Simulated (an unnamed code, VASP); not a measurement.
# NiRu35: VASP beside the unnamed code

One calculation is typed for both programs; each brings its own data sets and cutoff. How far apart do they land? The structure shown is the end of the VASP relaxation below.

Calculated with the unnamed code; plane waves, with VASP 6.6.1 beside it; single point at PBEsol.

### Step 1. Starting point

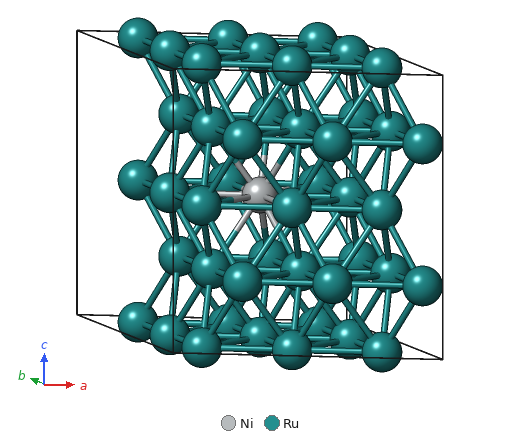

The cell as given, slightly off an axis (nickel light grey, ruthenium teal). Some periodic images of atoms are drawn too.

The cell holds 36 atoms: 1 Ni and 35 Ru. Its edges and angles: a = 8.058 Å, b = 8.058 Å, c = 8.466 Å, α = 90.0°, β = 90.0°, γ = 120.0°. It derives from Ru. Nearest the centre at fractional (0.000, 0.000, 0.000): Ni1 at 0.00 Å, Ru36 at 2.62 Å, Ru35 at 2.62 Å, Ru20 at 2.62 Å, Ru19 at 2.62 Å, Ru23 at 2.62 Å, Ru24 at 2.62 Å, Ru9 at 2.69 Å.

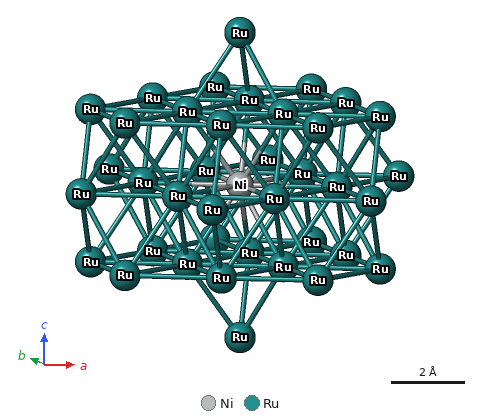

The atoms within 5 Å of the centre.

### Step 2. VASP: relaxation, PBEsol

This run makes the geometry at which the two programs are then compared.

Lines of VASP's logs that name or quote its potential files are left out.

The input, INCAR:

```
SYSTEM = NiRu35
PREC = Normal
ENCUT = 300
EDIFF = 1E-05
NELM = 120
ISMEAR = 1
SIGMA = 0.2
LREAL = Auto
ALGO = Fast
GGA = PS
NBANDS = 176
ISPIN = 2
MAGMOM = 0.6 0 0 0 0 0 0 0 0 0 0 0 0 0 0 0 0 0 0 0 0 0 0.6 0.6 0 0 0 0 0 0 0 0 0 0 0 0.6
LASPH = .TRUE.
LMAXMIX = 4
LORBIT = 11
LWAVE = .FALSE.
LCHARG = .TRUE.
KPAR = 4
NCORE = 2
IBRION = 2
NSW = 50
ISIF = 2
EDIFFG = -0.03
POTIM = 0.4
MAXMIX = 40
ISYM = 2
```

The input, POSCAR:

```
NiRu35
1.0
    8.0578742850      0.0000000000      0.0000000000
   -4.0289371425      6.9783238314      0.0000000000
    0.0000000000      0.0000000000      8.4663850382
Ni Ru
1 35
Direct
    0.0000000000      0.0000000000      0.0000000000
    0.0000000000      0.0000000000      0.5000000000
    0.0000000000      0.3333333300      0.0000000000
    0.0000000000      0.3333333300      0.5000000000
    0.0000000000      0.6666666700      0.0000000000
    0.0000000000      0.6666666700      0.5000000000
    0.3333333300      0.0000000000      0.0000000000
    0.3333333300      0.0000000000      0.5000000000
    0.3333333300      0.3333333300      0.0000000000
    0.3333333300      0.3333333300      0.5000000000
    0.3333333300      0.6666666700      0.0000000000
    0.3333333300      0.6666666700      0.5000000000
    0.6666666700      0.0000000000      0.0000000000
    0.6666666700      0.0000000000      0.5000000000
    0.6666666700      0.3333333300      0.0000000000
    0.6666666700      0.3333333300      0.5000000000
    0.6666666700      0.6666666700      0.0000000000
    0.6666666700      0.6666666700      0.5000000000
    0.1111111100      0.2222222200      0.2500000000
    0.1111111100      0.2222222200      0.7500000000
    0.1111111100      0.5555555600      0.2500000000
    0.1111111100      0.5555555600      0.7500000000
    0.1111111100      0.8888888900      0.2500000000
    0.1111111100      0.8888888900      0.7500000000
    0.4444444400      0.2222222200      0.2500000000
    0.4444444400      0.2222222200      0.7500000000
    0.4444444400      0.5555555600      0.2500000000
    0.4444444400      0.5555555600      0.7500000000
    0.4444444400      0.8888888900      0.2500000000
    0.4444444400      0.8888888900      0.7500000000
    0.7777777800      0.2222222200      0.2500000000
    0.7777777800      0.2222222200      0.7500000000
    0.7777777800      0.5555555600      0.2500000000
    0.7777777800      0.5555555600      0.7500000000
    0.7777777800      0.8888888900      0.2500000000
    0.7777777800      0.8888888900      0.7500000000
```

The input, KPOINTS:

```
Automatic mesh
0
Gamma
5 5 4
0 0 0
```

Potentials, in the order of the species: Ni and Ru (PBE family, release 64).

Command:

```
$ mpirun -np 8 vasp_std
```

Numbers of over 12 decimals in the logs are rounded to 6 here.

Log:

```text
[banner, memory and clock lines left out]
running    8 mpi-ranks, on    1 nodes
[...]
|                                                                             |
|               ----> ADVICE to this user running VASP <----                  |
|                                                                             |
|     You enforced a specific xc type in the INCAR file but a different       |
|     [... a line on the potential file left out ...]
|     I HOPE YOU KNOW WHAT YOU ARE DOING!                                     |
|                                                                             |

 LDA part: xc-table for (Slater+PW92), standard interpolation
 POSCAR, INCAR and KPOINTS ok, starting setup
[...]
entering main loop
       N       E                     dE             d eps       ncg     rms          rms(c)
DAV:   1     0.135244955652E+04    0.13524E+04   -0.93700E+04 35912   0.103E+03
DAV:   2    -0.244389891948E+03   -0.15968E+04   -0.14971E+04 36696   0.279E+02
DAV:   3    -0.385080938509E+03   -0.14069E+03   -0.13080E+03 51880   0.716E+01
DAV:   4    -0.393015437137E+03   -0.79345E+01   -0.76713E+01 48592   0.171E+01
[...]
RMM:  24    -0.363070477494E+03    0.14889E-03   -0.31559E-04 40501   0.453E-02    0.539E-02
RMM:  25    -0.363070476820E+03    0.67403E-06   -0.15855E-04 34922   0.162E-02    0.243E-02
RMM:  26    -0.363070475095E+03    0.17253E-05   -0.34347E-05 24796   0.129E-02
   1 F= -.36307048E+03 E0= -.36308308E+03  d E =-.363070E+03  mag=    -0.0002
[... from here on, the cycles between the ionic steps are left out ...]
   2 F= -.36308243E+03 E0= -.36309519E+03  d E =-.119558E-01  mag=     0.0001
   3 F= -.36308268E+03 E0= -.36309546E+03  d E =-.122090E-01  mag=     0.0000
   4 F= -.36308273E+03 E0= -.36309550E+03  d E =-.122544E-01  mag=     0.0000
   5 F= -.36308307E+03 E0= -.36309588E+03  d E =-.339584E-03  mag=     0.0000
   6 F= -.36308309E+03 E0= -.36309589E+03  d E =-.359143E-03  mag=     0.0001
   7 F= -.36308310E+03 E0= -.36309591E+03  d E =-.373564E-03  mag=     0.0001
   8 F= -.36308269E+03 E0= -.36309547E+03  d E =0.413533E-03  mag=    -0.0002
   9 F= -.36308317E+03 E0= -.36309597E+03  d E =-.683870E-04  mag=    -0.0000
[...]
reached required accuracy - stopping structural energy minimisation
```

OUTCAR, selected parts (step 2):

```text
  Total       -9.3917126     -9.3880703     -2.5396267      0.0031220      0.0000410      0.0000229
  in kB      -31.6071805    -31.5949225     -8.5469439      0.0105069      0.0001381      0.0000770
  external PRESSURE =     -23.9163489 kB  Pullay stress =       0.0000000 kB

 POSITION                                       TOTAL-FORCE (eV/Angst)
 -----------------------------------------------------------------------------------
      0.00000      0.00000      0.00000        -0.000015     -0.000003     -0.000006
      0.00000      0.00000      4.23319        -0.000018     -0.000014      0.000010
     -1.34623      2.33263      0.00000        -0.001892      0.000207     -0.000001
     -1.33897      2.33004      4.23319         0.003923     -0.009098      0.000000
     -2.68194      4.64613      0.00000        -0.000765     -0.001744     -0.000001
     -2.68055      4.65372      4.23319        -0.005924      0.007961      0.000005
     -1.33570      6.97788      0.00000         0.001133      0.001513     -0.000004
     -1.34157      6.97289      4.23319        -0.009848      0.001128      0.000001
      1.34623      2.33262      0.00000         0.001847      0.000156     -0.000008
      1.33897      2.33004      4.23319        -0.003940     -0.009104      0.000010
     -0.00000      4.65222      0.00000        -0.000004     -0.000001     -0.000012
      0.00000      4.65222      4.23319         0.000004      0.000006      0.000010
      1.33570      6.97788      0.00000        -0.001112      0.001521     -0.000000
      1.34157      6.97289      4.23319         0.009855      0.001134      0.000010
[...]
-----------------------------------------------------------------------------------
    total drift:                                0.000003     -0.000008     -0.000004

  FREE ENERGIE OF THE ION-ELECTRON SYSTEM (eV)
  ---------------------------------------------------
  free  energy   TOTEN  =      -363.0831714364 eV

  energy  without entropy=     -363.1215767574  energy(sigma->0) =     -363.09597321

 reached required accuracy - stopping structural energy minimisation

 magnetization (x)
# of ion       s       p       d       tot
------------------------------------------
    1       -0.000  -0.000   0.000   0.000
    2        0.000  -0.000  -0.000  -0.000
    3       -0.000  -0.000  -0.000  -0.000
    4        0.000   0.000  -0.000   0.000
    5       -0.000  -0.000  -0.000  -0.000
    6        0.000  -0.000  -0.000  -0.000
    7       -0.000  -0.000  -0.000  -0.000
    8       -0.000  -0.000  -0.000  -0.000
    9        0.000  -0.000   0.000   0.000
   10        0.000   0.000   0.000   0.000
   11       -0.000  -0.000   0.000   0.000
   12        0.000   0.000   0.000   0.000
   13       -0.000  -0.000   0.000  -0.000
[...]
--------------------------------------------------
tot         -0.000  -0.000   0.000   0.000

[... 1 further part left out ...]
```

(Part 1 of 2 ends here.)

[Lines on the potential files, build, host, timing and source positions are cut from VASP's logs without a mark.]

[Logs are printed without paths, hosts, clocks, repeated set-up lines and the standing remarks that a program may print on its own settings, such as how far it seeks lower states.]

[Hosts, paths, dates, database ids (printed as entryN), source tags and the programs' standing remarks are cut or masked in the printed files.]
